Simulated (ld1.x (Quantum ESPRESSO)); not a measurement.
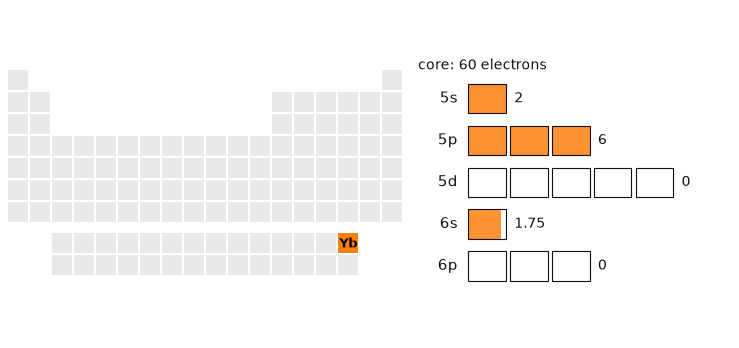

Left, the place of ytterbium in the periodic table; right, the valence shells of the reference configuration: a box for each of the 2l + 1 orbitals, shaded by the share of the shell that is filled, with the electron count at the right.

# Yb: pseudopotential generation (part 1 of 2)

System: ytterbium (Yb, Z = 70), core [Kr] 4d10 4f14, reference valence 5s2 5p6 5d0 6s1.75 6p0 (an ion of charge +0.25), valence charge 10.
Method: ultrasoft potential, PBEsol, non-relativistic, made with ld1.x (Quantum ESPRESSO) 7.5.

## Input file
```
 &input
   title='Yb', zed=70., rel=0, dft='PBESOL', iswitch=3,
   config='[Xe] 4f14 5d0 6s1.75 6p0',
   nld=3, rlderiv=3.95, eminld=-5.0, emaxld=5.0, deld=0.02
 /
 &inputp
   pseudotype=3, tm=.true., lloc=-2, rcloc=3.22,
   nlcc=.false.,
   which_augfun='PSQ', rmatch_augfun_nc=.true.,
   file_pseudopw='Yb.UPF', file_wfcaegen='ae.wfc', file_wfcncgen='nc.wfc', file_beta='beta', file_chi='chi', file_wfcusgen='us.wfc'
 /
6
5S  1  0   2.00   0.00  1.95  2.20  0.0
6S  2  0   1.75   0.00  1.95  2.20  0.0
5P  2  1   6.00   0.00  2.05  2.45  0.0
6P  3  1   0.00   0.00  2.05  2.45  0.0
5D  3  2   0.00   0.00  2.80  3.65  0.0
5D  3  2   0.00   4.40  2.80  3.65  0.0
 &test
   configts(1)='5s2 5p6 5d0 6s1.75 6p0'
 /
```

## Input of the test run
```
 &input
   title='Yb', zed=70., rel=0, dft='PBESOL', iswitch=2,
   config='[Xe] 4f14 5d0 6s1.75 6p0'
 /
 &test
   file_pseudo='Yb.UPF', nconf=8,
   configts(1)='5s2 5p6 5d0 6s1.75 6p0',
   configts(2)='5s2 5p6 5d0 6s2 6p0',
   configts(3)='5s2 5p6 5d0 6s1 6p0',
   configts(4)='5s2 5p6 5d0 6s0 6p0',
   configts(5)='5s2 5p6 5d0.5 6s1.5 6p0',
   configts(6)='5s2 5p6 5d1 6s0 6p0',
   configts(7)='5s2 5p6 5d0 6s0 6p2',
   configts(8)='5s2 5p5 5d0 6s2 6p0'
 /
```

Hardware: 1 CPU thread, shared host.

Command:
```bash
ld1.x < Yb.in > Yb.out
```

## Output
```
     Program LD1 v.7.5
     --------------------------- All-electron run ----------------------------

     Yb

     atomic number is 70.00
     dft =PBESOL   lsd =0 sic =0 latt =0  beta=0.20 tr2=1.0E-14
     Exchange-correlation= PBESOL
                           (   1   4  10   8   0   0   0)
     mesh =1269 r(mesh) =  99.63413 a.u. xmin = -7.00 dx = 0.01250
     1 Ry =  13.60569312 eV

     n l     nl                  e(Ry)          e(Ha)          e(eV)
     1 0     1S 1( 2.00)     -4170.1012     -2085.0506    -56737.1174
     2 0     2S 1( 2.00)      -676.2935      -338.1467     -9201.4414
     2 1     2P 1( 6.00)      -646.5246      -323.2623     -8796.4154
     3 0     3S 1( 2.00)      -151.1216       -75.5608     -2056.1136
     3 1     3P 1( 6.00)      -137.5197       -68.7598     -1871.0502
     4 0     4S 1( 2.00)       -28.7748       -14.3874      -391.5010
     4 1     4P 1( 6.00)       -23.2471       -11.6236      -316.2932
     3 2     3D 1(10.00)      -112.1522       -56.0761     -1525.9089
     5 0     5S 1( 2.00)        -3.4701        -1.7351       -47.2132
     5 1     5P 1( 6.00)        -2.0327        -1.0164       -27.6565
     4 2     4D 1(10.00)       -13.2602        -6.6301      -180.4140
     4 3     4F 1(14.00)        -0.6682        -0.3341        -9.0915
     5 2     5D 1( 0.00)        -0.2025        -0.1012        -2.7546
     6 0     6S 1( 1.75)        -0.3517        -0.1759        -4.7853
     6 1     6P 1( 0.00)        -0.1688        -0.0844        -2.2970

     final scf error:  6.2E-15 reached in  29 iterations

     Etot =  -26782.917213 Ry,  -13391.458606 Ha, -364400.152535 eV

     Ekin =   26774.756336 Ry,   13387.378168 Ha,  364289.118145 eV
     Encl =  -63784.623825 Ry,  -31892.311912 Ha, -867834.017724 eV
     Eh   =   10778.677190 Ry,    5389.338595 Ha,  146651.374117 eV
     Exc  =    -551.726913 Ry,    -275.863457 Ha,   -7506.627072 eV

     normalization and overlap integrals

     s(1S/1S) =  1.000000  <r> =   0.0217  <r2> =    0.0006  r(max) =   0.0143
     s(2S/2S) =  1.000000  <r> =   0.0917  <r2> =    0.0099  r(max) =   0.0782
     s(2P/2P) =  1.000000  <r> =   0.0777  <r2> =    0.0073  r(max) =   0.0609
     s(3S/3S) =  1.000000  <r> =   0.2344  <r2> =    0.0626  r(max) =   0.2152
     s(3P/3P) =  1.000000  <r> =   0.2243  <r2> =    0.0581  r(max) =   0.2047
     s(4S/4S) =  1.000000  <r> =   0.5272  <r2> =    0.3135  r(max) =   0.4912
     s(4P/4P) =  1.000000  <r> =   0.5372  <r2> =    0.3282  r(max) =   0.4912
     s(3D/3D) =  1.000000  <r> =   0.1975  <r2> =    0.0456  r(max) =   0.1615
     s(5S/5S) =  1.000000  <r> =   1.3220  <r2> =    1.9711  r(max) =   1.1636
     s(5P/5P) =  1.000000  <r> =   1.5062  <r2> =    2.5910  r(max) =   1.2860
     s(4D/4D) =  1.000000  <r> =   0.5628  <r2> =    0.3677  r(max) =   0.4912
     s(4F/4F) =  1.000000  <r> =   0.7463  <r2> =    0.7530  r(max) =   0.4731
     s(5D/5D) =  1.000000  <r> =   3.0696  <r2> =   11.9479  r(max) =   1.9426
     s(6S/6S) =  1.000000  <r> =   4.1175  <r2> =   19.2076  r(max) =   3.5396
     s(6P/6P) =  1.000000  <r> =   5.3851  <r2> =   33.1078  r(max) =   4.5449

     ------------------------ End of All-electron run ------------------------

     --------------------- Generating US pseudopotential ---------------------

      Generating local potential from pseudized AE potential:
      Matching radius rcloc =   3.2200
      Enforcing V''(0)=0 (lloc=-2)

      Local pseudo, rcloc= 3.243 Estimated cut-off energy=     3.00 Ry
      Wfc-us  5S rcutus= 2.174  Estimated cut-off energy=    11.68 Ry
      Wfc-us  6S rcutus= 2.174  Estimated cut-off energy=    23.61 Ry
      Wfc-us  5P rcutus= 2.463  Estimated cut-off energy=    14.09 Ry
      Wfc-us  6P rcutus= 2.463  Estimated cut-off energy=    26.21 Ry
      Wfc-us  5D rcutus= 3.675  Estimated cut-off energy=     8.50 Ry
      Wfc-us  5D rcutus= 3.675  Estimated cut-off energy=    15.48 Ry

     Q pseudized with Bessel functions
     Expected ecutrho=     100.0734 due to l1=  1   l2=  2

     ------------------- End of pseudopotential generation -------------------

     --------------------------- All-electron run ----------------------------

     Yb

     atomic number is 70.00
     dft =PBESOL   lsd =0 sic =0 latt =0  beta=0.20 tr2=1.0E-14
     Exchange-correlation= PBESOL
                           (   1   4  10   8   0   0   0)
     mesh =1269 r(mesh) =  99.63413 a.u. xmin = -7.00 dx = 0.01250
     1 Ry =  13.60569312 eV

     n l     nl                  e(Ry)          e(Ha)          e(eV)
     1 0     1S 1( 2.00)     -4170.1012     -2085.0506    -56737.1174
     2 0     2S 1( 2.00)      -676.2935      -338.1467     -9201.4414
     2 1     2P 1( 6.00)      -646.5246      -323.2623     -8796.4154
     3 0     3S 1( 2.00)      -151.1216       -75.5608     -2056.1136
     3 1     3P 1( 6.00)      -137.5197       -68.7598     -1871.0502
     4 0     4S 1( 2.00)       -28.7748       -14.3874      -391.5010
     4 1     4P 1( 6.00)       -23.2471       -11.6236      -316.2932
     3 2     3D 1(10.00)      -112.1522       -56.0761     -1525.9089
     5 0     5S 1( 2.00)        -3.4701        -1.7351       -47.2132
     5 1     5P 1( 6.00)        -2.0327        -1.0164       -27.6565
     4 2     4D 1(10.00)       -13.2602        -6.6301      -180.4140
     4 3     4F 1(14.00)        -0.6682        -0.3341        -9.0915
     5 2     5D 1( 0.00)        -0.2025        -0.1012        -2.7546
     6 0     6S 1( 1.75)        -0.3517        -0.1759        -4.7853
     6 1     6P 1( 0.00)        -0.1688        -0.0844        -2.2970

     final scf error:  6.2E-15 reached in  29 iterations

     Etot =  -26782.917213 Ry,  -13391.458606 Ha, -364400.152535 eV

     Ekin =   26774.756336 Ry,   13387.378168 Ha,  364289.118145 eV
     Encl =  -63784.623825 Ry,  -31892.311912 Ha, -867834.017724 eV
     Eh   =   10778.677190 Ry,    5389.338595 Ha,  146651.374117 eV
     Exc  =    -551.726913 Ry,    -275.863457 Ha,   -7506.627072 eV

     normalization and overlap integrals

     s(1S/1S) =  1.000000  <r> =   0.0217  <r2> =    0.0006  r(max) =   0.0143
     s(2S/2S) =  1.000000  <r> =   0.0917  <r2> =    0.0099  r(max) =   0.0782
     s(2P/2P) =  1.000000  <r> =   0.0777  <r2> =    0.0073  r(max) =   0.0609
     s(3S/3S) =  1.000000  <r> =   0.2344  <r2> =    0.0626  r(max) =   0.2152
     s(3P/3P) =  1.000000  <r> =   0.2243  <r2> =    0.0581  r(max) =   0.2047
     s(4S/4S) =  1.000000  <r> =   0.5272  <r2> =    0.3135  r(max) =   0.4912
     s(4P/4P) =  1.000000  <r> =   0.5372  <r2> =    0.3282  r(max) =   0.4912
     s(3D/3D) =  1.000000  <r> =   0.1975  <r2> =    0.0456  r(max) =   0.1615
     s(5S/5S) =  1.000000  <r> =   1.3220  <r2> =    1.9711  r(max) =   1.1636
     s(5P/5P) =  1.000000  <r> =   1.5062  <r2> =    2.5910  r(max) =   1.2860
     s(4D/4D) =  1.000000  <r> =   0.5628  <r2> =    0.3677  r(max) =   0.4912
     s(4F/4F) =  1.000000  <r> =   0.7463  <r2> =    0.7530  r(max) =   0.4731
     s(5D/5D) =  1.000000  <r> =   3.0696  <r2> =   11.9479  r(max) =   1.9426
     s(6S/6S) =  1.000000  <r> =   4.1175  <r2> =   19.2076  r(max) =   3.5396
     s(6P/6P) =  1.000000  <r> =   5.3851  <r2> =   33.1078  r(max) =   4.5449

     ------------------------ End of All-electron run ------------------------

     Computing logarithmic derivative in   3.93643
     Message from routine run_pseudo:
     Warning: convergence not achieved
     Computing logarithmic derivative in   3.93643
     Computing the partial wave expansion
     R is outside the sphere for l=    0 j= 0.00
     R is outside the sphere for l=    0 j= 0.00
     R is outside the sphere for l=    1 j= 0.00
     R is outside the sphere for l=    1 j= 0.00
     R is outside the sphere for l=    2 j= 0.00
     R is outside the sphere for l=    2 j= 0.00

     ---------------------- Testing the pseudopotential ----------------------

     Yb

     atomic number is 70.00   valence charge is 10.00
     dft =PBESOL   lsd =0 sic =0 latt =0  beta=0.20 tr2=1.0E-14
     mesh =1269 r(mesh) =  99.63413 xmin = -7.00 dx = 0.01250

     n l     nl             e AE (Ry)        e PS (Ry)    De AE-PS (Ry)
     1 0     5S   1( 2.00)       -3.47011       -3.47011       -0.00000
     2 1     5P   1( 6.00)       -2.03272       -2.03272       -0.00000
     3 2     5D   1( 0.00)       -0.20246       -0.20246       -0.00000
     2 0     6S   1( 1.75)       -0.35171       -0.35171       -0.00000
     3 1     6P   1( 0.00)       -0.16882       -0.16882       -0.00000

     eps = 1.1E-10  iter =201

     Etot =  -26782.917213 Ry,  -13391.458606 Ha, -364400.152535 eV
     Etotps =   -65.505171 Ry,     -32.752586 Ha,    -891.243260 eV

     Ekin =      17.341417 Ry,       8.670708 Ha,     235.941991 eV
     Encl =     -98.266345 Ry,     -49.133173 Ha,   -1336.981736 eV
     Ehrt =      48.313562 Ry,      24.156781 Ha,     657.339504 eV
     Ecxc =      -8.423863 Ry,      -4.211932 Ha,    -114.612495 eV
     Epseu=     -24.469942 Ry,     -12.234971 Ha,    -332.930525 eV

     ---------------------- End of pseudopotential test ----------------------
```

## Output of the test run (extracts)
```
     ---------------------- Testing the pseudopotential ----------------------

     Yb

     atomic number is 70.00   valence charge is 10.00
     dft =PBESOL   lsd =0 sic =0 latt =0  beta=0.20 tr2=1.0E-14
     mesh =1269 r(mesh) =  99.63413 xmin = -7.00 dx = 0.01250

     n l     nl             e AE (Ry)        e PS (Ry)    De AE-PS (Ry)
     1 0     5S   1( 2.00)       -3.47011       -3.47011       -0.00000
     2 1     5P   1( 6.00)       -2.03272       -2.03272       -0.00000
     3 2     5D   1( 0.00)       -0.20246       -0.20246        0.00000
     2 0     6S   1( 1.75)       -0.35171       -0.35171        0.00000
     3 1     6P   1( 0.00)       -0.16882       -0.16882        0.00000

     eps = 1.9E-10  iter =201

     Etot =  -26782.917212 Ry,  -13391.458606 Ha, -364400.152529 eV
     Etotps =   -65.505171 Ry,     -32.752586 Ha,    -891.243260 eV

     Ekin =      17.341417 Ry,       8.670708 Ha,     235.941991 eV
     Encl =     -98.266345 Ry,     -49.133173 Ha,   -1336.981736 eV
     Ehrt =      48.313562 Ry,      24.156781 Ha,     657.339504 eV
     Ecxc =      -8.423863 Ry,      -4.211932 Ha,    -114.612495 eV
     Epseu=     -24.469942 Ry,     -12.234971 Ha,    -332.930525 eV

     ---------------------- End of pseudopotential test ----------------------

     ---------------------- Testing the pseudopotential ----------------------

     Yb

     atomic number is 70.00   valence charge is 10.00
     dft =PBESOL   lsd =0 sic =0 latt =0  beta=0.20 tr2=1.0E-14
     mesh =1269 r(mesh) =  99.63413 xmin = -7.00 dx = 0.01250

     n l     nl             e AE (Ry)        e PS (Ry)    De AE-PS (Ry)
     1 0     5S   1( 2.00)       -3.36071       -3.35944       -0.00127
     2 1     5P   1( 6.00)       -1.92363       -1.92270       -0.00093
     3 2     5D   1( 0.00)       -0.10608       -0.10585       -0.00023
     2 0     6S   1( 2.00)       -0.26554       -0.26548       -0.00007
     3 1     6P   1( 0.00)       -0.09554       -0.09552       -0.00002

     eps = 2.1E-11  iter =201

     Etot =  -26782.994305 Ry,  -13391.497152 Ha, -364401.201424 eV
     Etotps =   -65.582248 Ry,     -32.791124 Ha,    -892.291944 eV
     dEtot_ae =      -0.077092 Ry
     dEtot_ps =      -0.077077 Ry,   Delta E=      -0.000016 Ry

     Ekin =      17.416247 Ry,       8.708124 Ha,     236.960113 eV
     Encl =     -99.368131 Ry,     -49.684066 Ha,   -1351.972303 eV
     Ehrt =      49.378636 Ry,      24.689318 Ha,     671.830572 eV
     Ecxc =      -8.493383 Ry,      -4.246691 Ha,    -115.558357 eV
     Epseu=     -24.515617 Ry,     -12.257809 Ha,    -333.551967 eV

     ---------------------- End of pseudopotential test ----------------------

     ---------------------- Testing the pseudopotential ----------------------

     Yb

     atomic number is 70.00   valence charge is 10.00
     dft =PBESOL   lsd =0 sic =0 latt =0  beta=0.20 tr2=1.0E-14
     mesh =1269 r(mesh) =  99.63413 xmin = -7.00 dx = 0.01250

     n l     nl             e AE (Ry)        e PS (Ry)    De AE-PS (Ry)
     1 0     5S   1( 2.00)       -3.83402       -3.83991        0.00589  !
     2 1     5P   1( 6.00)       -2.39503       -2.39929        0.00425
     3 2     5D   1( 0.00)       -0.52323       -0.52292       -0.00030
     2 0     6S   1( 1.00)       -0.62600       -0.62612        0.00012
     3 1     6P   1( 0.00)       -0.40635       -0.40622       -0.00014

     eps = 1.7E-11  iter =201

     Etot =  -26782.551731 Ry,  -13391.275866 Ha, -364395.179906 eV
     Etotps =   -65.139608 Ry,     -32.569804 Ha,    -886.269516 eV
     dEtot_ae =       0.365481 Ry
     dEtot_ps =       0.365563 Ry,   Delta E=      -0.000082 Ry

     Ekin =      16.966356 Ry,       8.483178 Ha,     230.839033 eV
     Encl =     -94.592724 Ry,     -47.296362 Ha,   -1286.999571 eV
     Ehrt =      44.927458 Ry,      22.463729 Ha,     611.269208 eV
     Ecxc =      -8.204829 Ry,      -4.102414 Ha,    -111.632384 eV
     Epseu=     -24.235869 Ry,     -12.117935 Ha,    -329.745802 eV

     ---------------------- End of pseudopotential test ----------------------
```

(Continued in part 2.) Outcome of the run: generated.

Run time: the calculation behind this took 3 s on one thread (processor not recorded).
